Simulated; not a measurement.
# Convergence of a linear-scaling basis for twisted 1T-SnS2/1T-ZrS2 bilayer, 38.21° (42 atoms)

Wanted: errors and times of a linear-scaling basis for twisted 1T-SnS2/1T-ZrS2 bilayer, 38.21° (42 atoms). A setting counts as converged where the r.m.s. difference of forces stays under 1 % of the r.m.s. force.

Method: Kohn-Sham DFT, PBE+D4, PAW (set soft_2), plane waves.

## 1. Set-up

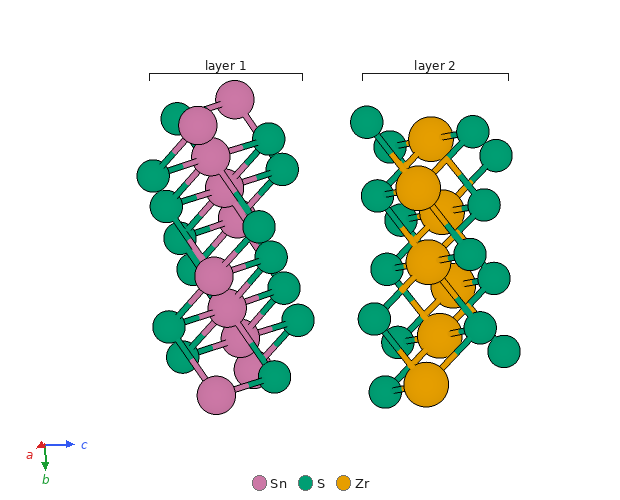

The starting structure, seen from the side, with the c axis across the page (tin pink, sulfur teal, zirconium orange). Some periodic images of atoms are drawn too.

The cell holds 42 atoms: 7 Sn, 28 S and 7 Zr. Cell: a = 9.670 Å, b = 9.670 Å, c = 25.170 Å, α = 90.0°, β = 90.0°, γ = 120.0°. It derives from SnS2 and ZrS2. 1T-SnS2 (a = 3.65 Å) under 1T-ZrS2 (a = 3.66 Å), bilayer, commensurate cell of 7 unit cells a layer, twist 38.21 deg, both strained to the mean lattice constant; facing planes 3.29 Å apart; 16 Å of vacuum; layers as built, displaced by a Gaussian of 0.01 Å. Regions: layer 1, 21 atoms (7 Sn and 14 S); layer 2, 21 atoms (7 Zr and 14 S). Vacuum lies along c.

What the set-up can't give: Beside vacuum, support functions can miss their usual error bounds without a warning.

## 2. Plane-wave single point

The first run fixes the reference, at a cutoff of 420 eV.

Input file input.yaml:

```yaml
crystal:
  lattice:
    - [9.6702, 0.0, 0.0]
    - [-4.8351, 8.37464, 0.0]
    - [0.0, 0.0, 25.17]
  atoms:
    - { symbol: Sn, position: [0.0001, 0.99849, 0.37653] }
    - { symbol: S, position: [0.18874, 0.23723, 0.43555] }
    - { symbol: S, position: [0.23847, 0.04808, 0.31778] }
    - { symbol: Sn, position: [0.14204, 0.42629, 0.37645] }
    - { symbol: S, position: [0.33224, 0.66366, 0.43449] }
    - { symbol: S, position: [0.38079, 0.47754, 0.31799] }
    - { symbol: Sn, position: [0.28566, 0.85566, 0.37676] }
    - { symbol: S, position: [0.47665, 0.09712, 0.4352] }
    - { symbol: S, position: [0.523, 0.90419, 0.31805] }
    - { symbol: Sn, position: [0.42808, 0.28551, 0.37681] }
    - { symbol: S, position: [0.61848, 0.52186, 0.43498] }
    - { symbol: S, position: [0.6674, 0.33238, 0.31747] }
    - { symbol: Sn, position: [0.57235, 0.71638, 0.37686] }
    - { symbol: S, position: [0.76086, 0.95152, 0.4358] }
    - { symbol: S, position: [0.81095, 0.76484, 0.31748] }
    - { symbol: Sn, position: [0.7145, 0.14146, 0.37626] }
    - { symbol: S, position: [0.9045, 0.38162, 0.43625] }
    - { symbol: S, position: [0.95221, 0.1918, 0.31749] }
    - { symbol: Sn, position: [0.85716, 0.57081, 0.37687] }
    - { symbol: S, position: [0.04865, 0.81009, 0.43549] }
    - { symbol: S, position: [0.09721, 0.6197, 0.31796] }
    - { symbol: Zr, position: [0.54884, 0.81396, 0.62471] }
    - { symbol: S, position: [0.30857, 0.62281, 0.68229] }
    - { symbol: S, position: [0.35509, 0.85877, 0.56572] }
    - { symbol: Zr, position: [0.4058, 0.09886, 0.6237] }
    - { symbol: S, position: [0.16552, 0.90713, 0.68174] }
    - { symbol: S, position: [0.21427, 0.14781, 0.56591] }
    - { symbol: Zr, position: [0.11957, 0.66953, 0.62488] }
    - { symbol: S, position: [0.8808, 0.47922, 0.68219] }
    - { symbol: S, position: [0.92905, 0.71703, 0.5662] }
    - { symbol: Zr, position: [0.26245, 0.38314, 0.62421] }
    - { symbol: S, position: [0.0251, 0.19472, 0.68173] }
    - { symbol: S, position: [0.07012, 0.43277, 0.56627] }
    - { symbol: Zr, position: [0.97449, 0.95425, 0.62421] }
    - { symbol: S, position: [0.73739, 0.76489, 0.68174] }
    - { symbol: S, position: [0.78465, 0.00163, 0.56655] }
    - { symbol: Zr, position: [0.68875, 0.52791, 0.62367] }
    - { symbol: S, position: [0.45136, 0.33674, 0.68313] }
    - { symbol: S, position: [0.49815, 0.57413, 0.56545] }
    - { symbol: Zr, position: [0.83143, 0.24045, 0.6241] }
    - { symbol: S, position: [0.59556, 0.05151, 0.68242] }
    - { symbol: S, position: [0.64291, 0.28822, 0.56677] }
kpoints:
  mp_grid: { grid: [3, 3, 1] }
hamiltonian:
  xc: pbe
  dispersion: d4
scf:
  occupations: { method: fixed }
output:
  forces: true
  populations: intrinsic
  dos:
    method: { smearing: { sigma: 0.15 } }
    de: 0.1
    projected:
      site_lists:
        S: [S]
        Sn: [Sn]
        Zr: [Zr]
        layer_1: [0, 1, 2, 3, 4, 5, 6, 7, 8, 9, 10, 11, 12, 13, 14, 15, 16, 17, 18, 19, 20]
        layer_2: [21, 22, 23, 24, 25, 26, 27, 28, 29, 30, 31, 32, 33, 34, 35, 36, 37, 38, 39, 40, 41]
  eigenvalues: true
  write_density: true
  write_potential: true
  volumetric_format: npy
```

The run is started by

```console
$ dft run input.yaml --threads 4 --pin off --max-ram 8192MiB --backend cpu --events-out ev --progress --plain --runs-dir out
```

Numbers of over 12 decimals in the logs are rounded to 6 here.

The log of the run:

```text
Engine: dft, aarch64-unknown-linux-gnu
Pseudopotentials: kind: paw
Pseudopotential: Sn, paw, valence charge 14, recommended cutoff 420 eV (normal), Sn.paw
Pseudopotential: S, paw, valence charge 6, recommended cutoff 420 eV (normal), S.paw
Pseudopotential: Zr, paw, valence charge 12, recommended cutoff 420 eV (normal), Zr.paw
[... 5 lines on functional and potentials left out ...]
Crystal: 42 atoms, lattice volume = 2038.378 Å³
Basis set: ecut = 420 eV, 39655 PW (Γ), exchange–correlation on 144×144×360 points (8 copies of the dense FFT grid, shifted against one another)
Bands: 217, of which v1, the nominal top of the filled ones, is band 175 counted from 1 (174 counted from 0)
Symmetry: 1 space group operations
Space group: P1 (ITA 1), of the structure as read, at distance tolerance 1.3e-4 Å
k-points: 5 of 9 (time reversal used)
[... 7 lines on functional and potentials left out ...]
Initial density: superposition of atomic densities (neutral atoms: chi_scale 0, normalization atom), corrected by the library's trained network
Initial wavefunctions: pseudopotential atomic-orbital guess
Functional: x = pbe(κ = 0.804, μ = 0.219515), c = pbe(β = 0.066725)
SCF iter   1: F=—  HF=-96765.641232 eV  |F-HF|=—  |Δ(HF+E_count)|=         —  Δρ=9.84e-4  dr2=3.64e-2  ethr=1.77e-3  ⟨swp⟩=5.0  Hψ=3959  notcnv=0  defer=190
preconditioner: auto → Resta (q_TF=auto, 2.034 Å⁻¹)  ε∞=3.3  [insulator: Δε(μ)=1.211 eV  Ē_g=8.123 eV  n_scr=286 (ndim 8)  ℏωp=12.3 eV  f_vac=0.508  ε∞_Penn≈3.3  vacuum switching on, ρ_ref=4.8e-3 e/Å³]
SCF iter   2: F=—  HF=-96765.638217 eV  |F-HF|=—  |Δ(HF+E_count)|=   3.02e-3  Δρ=5.27e-4  dr2=9.19e-3  ethr=1.04e-5  ⟨swp⟩=3.0  Hψ=2109  notcnv=0  defer=200
SCF iter   3: F=—  HF=-96765.641349 eV  |F-HF|=—  |Δ(HF+E_count)|=   3.13e-3  Δρ=2.71e-4  dr2=4.87e-3  ethr=2.62e-6  ⟨swp⟩=2.0  Hψ=1305  notcnv=0  defer=200
SCF iter   4: F=—  HF=-96765.643738 eV  |F-HF|=—  |Δ(HF+E_count)|=   2.39e-3  Δρ=7.85e-5  dr2=2.44e-4  ethr=1.39e-6  ⟨swp⟩=2.0  Hψ=1297  notcnv=0  defer=200
SCF iter   5: F=—  HF=-96765.643730 eV  |F-HF|=—  |Δ(HF+E_count)|=   7.69e-6  Δρ=3.44e-5  dr2=7.58e-5  ethr=6.96e-8  ⟨swp⟩=2.0  Hψ=1460  notcnv=0  defer=185
SCF iter   6: F=—  HF=-96765.643482 eV  |F-HF|=—  |Δ(HF+E_count)|=   2.48e-4  Δρ=1.60e-5  dr2=9.32e-6  ethr=2.17e-8  ⟨swp⟩=2.0  Hψ=1385  notcnv=0  defer=178
SCF iter   7: F=—  HF=-96765.643484 eV  |F-HF|=—  |Δ(HF+E_count)|=   2.18e-6  Δρ=5.95e-6  dr2=9.73e-7  ethr=2.66e-9  ⟨swp⟩=2.0  Hψ=1290  notcnv=0  defer=178
SCF iter   8: F=—  HF=-96765.643486 eV  |F-HF|=—  |Δ(HF+E_count)|=   1.33e-6  Δρ=3.22e-6  dr2=8.28e-7  ethr=2.78e-10  ⟨swp⟩=3.0  Hψ=1664  notcnv=0  defer=178
SCF iter   9: F=-96765.643486 eV  HF=-96765.643486 eV  |F-HF|=3.53e-8  |Δ(HF+E_count)|=   1.42e-7  Δρ=1.08e-6  dr2=2.76e-8  ethr=2.86e-11  ⟨swp⟩=25.6  Hψ=12596  notcnv=0
SCF 1 converged in 9 iterations: F = -96765.643486 eV  dr2 = 2.76e-8
  greatest PAW one-centre occupation: 0.995 electrons in one spin orbital (limit 2), on the Zr atom at site 27 (counted from 0), in its partial waves of l = 0
SCF converged after 9 iterations
Free energy (F): -96765.643486 eV
Harris-Foulkes:  -96765.643486 eV  (|F-HF|=3.53e-8)
Internal energy: -96765.643486 eV  (E = F + TS)
E sigma→0 (E₀):  -96765.643486 eV
Fermi energy:    -0.214772 eV
--- Per-component energies (eV) ---
  E_band       = -4448.758973
  E_kinetic    = 6628.617723
  E_local      = -191390.358938  (includes V_loc(G=0)·N_el)
  E_nonlocal   = 1131.212743
  E_hartree    = 93439.698477
  E_xc         = -6519.556094
  E_vxc        = -4447.750455  (∫ρ·V_xc dr)
  E_paw        = -66480.057611  (= ΣΔE_a)
  E_vpaw       = -3249.871149  (= ΣTr[D̂ρ^β])
  E_aug_tail   = 0.000208  (compensation charges beyond the density's cutoff)
  E_ewald      = 66435.925163
  E_disp       = -11.125157  (pairwise vdW)
  E_smearing   = -0.000000  (= −TS)
  E_closure    = 0.000000  (closes the sum)
  Σ components = -96765.643486   (vs F -96765.643486, Δ=0.00e0)
--- Forces (eV/Å), atoms counted from 1 ---
  atom   1  Sn    -0.01949058     0.13205411    -0.01094915
  atom   2  S      0.00258269     0.00522839     0.03049644
  atom   3  S      0.00933501    -0.01831357    -0.03192464
  atom   4  Sn    -0.10073197     0.07725079     0.04802870
  atom   5  S      0.00073825     0.10384532     0.35428233
  atom   6  S      0.11852979    -0.06591875    -0.07201758
  atom   7  Sn    -0.06927996     0.13518422     0.03450587
  atom   8  S      0.05218351    -0.15898274     0.11331847
  atom   9  S      0.03408137     0.04621645    -0.14500496
  atom  10  Sn     0.02207666     0.01072234    -0.16723381
  atom  11  S      0.00445602     0.14024277     0.14306250
  atom  12  S     -0.05301883     0.06240648     0.01990737
  atom  13  Sn     0.06334648    -0.21814385    -0.06359159
  atom  14  S      0.05715539     0.02409887    -0.03887561
[...]
atom  41  S     -0.07950983    -0.04930299    -0.06297937
  atom  42  S     -0.08153504     0.06197876    -0.17097070
  max |Σ_I F_I| component: 1.90e-4 eV/Å
--- Band table (eV; the first three rows and the last of 5) ---
  k-point 0: bands = ["-49.0957", "-49.0885", "-49.0748", "-49.0560", [... 201 levels ...], "4.5164", "4.5267", "4.5406", "4.5607", "4.5881", "4.8520", "4.8835", "4.9603", "4.9740", "4.9971", "5.0204", "5.0251"]
[...]
--- intrinsic populations: 42 sites ---
  site symbol       q [e]
     0     Sn     13.2310
     1      S      6.3804
     2      S      6.3870
[...]
41      S      6.3777
  spilling = 0.000000 (of n_electrons = 350.000000)
```

The job ended after 2.2 min (4 threads of Arm Neoverse V2, shared host; peak memory 6.2 GiB).

The column dr2 measures how far the density is from self-consistency, as an energy; F and HF (Harris–Foulkes) agree once it is small.

The program notes that it cut back its work space to fit the memory limit.

Read from the output:

| Quantity | Value |
| --- | --- |
| free energy | -96765.6435 eV |
| free energy per atom | -2303.9439 eV/atom |
| SCF cycles | 9 |
| r.m.s. force component | 0.1092 eV/Å |
| longest force | 0.3692 eV/Å |
| Fermi energy | -0.2148 eV |
| gap (highest filled to lowest empty level) | 1.216 eV |
| potential in mid-vacuum, over the Fermi level | 6.401 eV |
| potential 4.5 Å over the upper face | 6.413 eV |
| potential 4.5 Å under the lower face | 6.39 eV |

The r.m.s. force component of 0.11 eV/Å sets the scale for the differences below.

## 3. Support functions medium

The cell is solved in localised support functions.

This step: Kohn-Sham DFT, PBE+D4, PAW (set soft_2), localised support functions (medium).

input.yaml, the sections that differ from step 2:

```yaml
scf:
  occupations: { method: fixed }
  eigensolver: { kind: { support_functions: { accuracy: medium } } }
  mixing: { beta: 0.2 }
  max_iter: 150
output:
  forces: true
  eigenvalues: true
# crystal, kpoints, hamiltonian: as in step 2
```

The log of the run:

```text
Warning: scf.eigensolver.kind.support_functions: disabling space-group detection — the functions' gradient is summed over unrotated k-points, so no spatial operation reduces the k-mesh or symmetrises the density; time reversal is kept, so that k and −k are solved as one point where they differ and the mesh holds both, and exact exchange and, on two spinor components, a DFT+U term hold to it where the run has them: [...]
settings of this run that can trade accuracy for cost: scf.eigensolver.kind.support_functions [...]
[...]
Crystal: 42 atoms, lattice volume = 2038.378 Å³
Basis set: ecut = 420 eV, 39655 PW (Γ), exchange–correlation on 144×144×360 points (8 copies of the dense FFT grid, shifted against one another)
Bands: 210, of which v1, the nominal top of the filled ones, is band 175 counted from 1 (174 counted from 0)
Symmetry: 1 space group operations
k-points: 5 of 9 (time reversal used)
[...]
SCF iter   1: F=—  HF=-96750.313422 eV  |F-HF|=—  |Δ(HF+E_count)|=         —  Δρ=3.03e-2  dr2=2.86e1  ethr=1.00e-1
[...]
SCF iter  15: F=—  HF=-96765.664910 eV  |F-HF|=—  |Δ(HF+E_count)|=   5.82e-4  Δρ=1.43e-5  dr2=3.90e-6  ethr=2.50e-9  κ⁻¹=2.5e-5(r=7)
SCF iter  16: F=-96765.665416 eV  HF=-96765.665415 eV  |F-HF|=1.55e-7  |Δ(HF+E_count)|=   5.05e-4  Δρ=5.24e-6  dr2=6.85e-7  ethr=1.11e-9
SCF 1 converged in 16 iterations: F = -96765.675170 eV  dr2 = 6.85e-7
[...]
SCF converged after 16 iterations
Stability not checked: this state was not tested for a lower state beside it, because the mixer in use, unlike msr1, does not test its closes by its own steps (another_mixer; see scf.mixing.algorithm and scf.lower_state_search)
Free energy (F): -96765.675170 eV
[...]
Internal energy: -96765.675170 eV  (E = F + TS)
E sigma→0 (E₀):  -96765.675170 eV
Fermi energy:    -0.214589 eV
[...]
Σ components = -96765.675170   (vs F -96765.675170, Δ=0.00e0)
--- Forces (eV/Å), atoms counted from 1 ---
  atom   1  Sn    -0.01936167     0.13196839    -0.01118203
  atom   2  S      0.00271378     0.00528951     0.02897582
  atom   3  S      0.00937760    -0.01850768    -0.03023789
  atom   4  Sn    -0.10060844     0.07724220     0.04799465
[...]
atom  42  S     -0.08167613     0.06193910    -0.17024918
  max |Σ_I F_I| component: 1.92e-3 eV/Å
--- Band table (eV; the first three rows and the last of 5) ---
[...]
```

It took 2.8 min on 4 threads; peak memory 3.5 GiB; 10 min of CPU time.

The program notes that the band table was not solved further than the SCF left it and it switched symmetry off.

Keys that differ from the reference: support_functions.accuracy = "medium", scf.max_iter = 150 and scf.mixing.beta = 0.2.

Forces differ from the reference by 0.60 meV/Å r.m.s., 0.55 % of their size, within a tolerance of 1 %; the energy by -0.75 meV/atom. The two runs also began from different starting densities, which bears on cycles and time.

## 4. Support functions low

With localised support functions most steps grow linearly with size, though the diagonalisation grows faster unless the density matrix is cut; this run measures error and cost at this size.

This step: Kohn-Sham DFT, PBE+D4, PAW (set soft_2), localised support functions (low).

input.yaml, the sections that differ from step 3:

```yaml
scf:
  occupations: { method: fixed }
  eigensolver: { kind: { support_functions: { accuracy: low } } }
  mixing: { beta: 0.2 }
  max_iter: 150
# crystal, kpoints, hamiltonian, output: as in step 3
```

The log of the run:

```text
[...]
Crystal: 42 atoms, lattice volume = 2038.378 Å³
Basis set: ecut = 420 eV, 39655 PW (Γ), exchange–correlation on 144×144×360 points (8 copies of the dense FFT grid, shifted against one another)
Bands: 210, of which v1, the nominal top of the filled ones, is band 175 counted from 1 (174 counted from 0)
Symmetry: 1 space group operations
k-points: 5 of 9 (time reversal used)
[...]
SCF iter   1: F=—  HF=-96750.371313 eV  |F-HF|=—  |Δ(HF+E_count)|=         —  Δρ=3.03e-2  dr2=2.87e1  ethr=1.00e-1
[...]
SCF iter  14: F=—  HF=-96765.664175 eV  |F-HF|=—  |Δ(HF+E_count)|=   6.95e-4  Δρ=2.14e-5  dr2=8.40e-6  ethr=1.32e-8  κ⁻¹=1.0e-5(r=7)
SCF iter  15: F=-96765.664763 eV  HF=-96765.664760 eV  |F-HF|=2.77e-6  |Δ(HF+E_count)|=   5.85e-4  Δρ=1.43e-5  dr2=3.89e-6  ethr=2.40e-9
SCF 1 converged in 15 iterations: F = -96765.675187 eV  dr2 = 3.89e-6
[...]
SCF converged after 15 iterations
[...]
Free energy (F): -96765.675187 eV
[...]
Internal energy: -96765.675187 eV  (E = F + TS)
E sigma→0 (E₀):  -96765.675187 eV
Fermi energy:    -0.214289 eV
[...]
Σ components = -96765.675187   (vs F -96765.675187, Δ=0.00e0)
--- Forces (eV/Å), atoms counted from 1 ---
  atom   1  Sn    -0.01939544     0.13192319    -0.01124361
  atom   2  S      0.00276887     0.00530268     0.02888005
  atom   3  S      0.00937636    -0.01857263    -0.03018123
  atom   4  Sn    -0.10069423     0.07722445     0.04799581
[...]
atom  42  S     -0.08161177     0.06193506    -0.17035156
  max |Σ_I F_I| component: 1.32e-3 eV/Å
--- Band table (eV; the first three rows and the last of 5) ---
[...]
```

Wall time 2.5 min (4 threads); peak memory 3.4 GiB.

Keys that differ from the reference: support_functions.accuracy = "low", scf.max_iter = 150 and scf.mixing.beta = 0.2.

Forces differ from the reference by 0.66 meV/Å r.m.s., 0.60 % of their size, within a tolerance of 1 %; the energy by -0.75 meV/atom. The two runs also began from different starting densities, which bears on cycles and time.

## 5. Support functions high

With localised support functions most steps grow linearly with size, though the diagonalisation grows faster unless the density matrix is cut; this run measures error and cost at this size.

This step: Kohn-Sham DFT, PBE+D4, PAW (set soft_2), localised support functions (high).

input.yaml, the sections that differ from step 4:

```yaml
scf:
  occupations: { method: fixed }
  eigensolver: { kind: { support_functions: { accuracy: high } } }
  mixing: { beta: 0.2 }
  max_iter: 150
# crystal, kpoints, hamiltonian, output: as in step 4
```

The log of the run:

```text
[...]
Crystal: 42 atoms, lattice volume = 2038.378 Å³
Basis set: ecut = 420 eV, 39655 PW (Γ), exchange–correlation on 144×144×360 points (8 copies of the dense FFT grid, shifted against one another)
Bands: 210, of which v1, the nominal top of the filled ones, is band 175 counted from 1 (174 counted from 0)
Symmetry: 1 space group operations
k-points: 5 of 9 (time reversal used)
[...]
SCF iter   1: F=—  HF=-96751.102757 eV  |F-HF|=—  |Δ(HF+E_count)|=         —  Δρ=3.06e-2  dr2=2.94e1  ethr=1.00e-1
[...]
SCF iter  19: F=—  HF=-96765.671803 eV  |F-HF|=—  |Δ(HF+E_count)|=   7.92e-5  Δρ=5.09e-7  dr2=8.88e-9  ethr=1.58e-11  κ⁻¹=8.7e-6(r=7)
SCF iter  20: F=-96765.671875 eV  HF=-96765.671875 eV  |F-HF|=5.47e-9  |Δ(HF+E_count)|=   7.16e-5  Δρ=3.82e-7  dr2=3.55e-9  ethr=2.54e-12
SCF 1 converged in 20 iterations: F = -96765.673734 eV  dr2 = 3.55e-9
[...]
SCF converged after 20 iterations
[...]
Free energy (F): -96765.673734 eV
[...]
Internal energy: -96765.673734 eV  (E = F + TS)
E sigma→0 (E₀):  -96765.673734 eV
Fermi energy:    -0.214895 eV
[...]
Σ components = -96765.673734   (vs F -96765.673734, Δ=0.00e0)
--- Forces (eV/Å), atoms counted from 1 ---
  atom   1  Sn    -0.01944592     0.13199159    -0.01103632
  atom   2  S      0.00253614     0.00528601     0.02860320
  atom   3  S      0.00927156    -0.01828935    -0.03003301
  atom   4  Sn    -0.10066396     0.07728628     0.04803229
[...]
atom  42  S     -0.08150043     0.06196973    -0.17035329
  max |Σ_I F_I| component: 9.23e-5 eV/Å
--- Band table (eV; the first three rows and the last of 5) ---
[...]
```

The job ended after 6.4 min (4 threads; peak memory 5.5 GiB; 25 min of CPU time).

Keys that differ from the reference: support_functions.accuracy = "high", scf.max_iter = 150 and scf.mixing.beta = 0.2.

Forces differ from the reference by 0.66 meV/Å r.m.s., 0.60 % of their size, within a tolerance of 1 %; the energy by -0.72 meV/atom. It took 6.4 min and 20 cycles; the reference's time can't be set against it, since the two runs asked for unlike analyses. The two runs also began from different starting densities, which bears on cycles and time.

[end of part 1 of 3]

[Logs are printed without paths, hosts, clocks, repeated set-up lines and the standing remarks that a program may print on its own settings, such as how far it seeks lower states.]

[Hosts, paths, dates, database ids (printed as entryN), source tags and the programs' standing remarks are cut or masked in the printed files.]
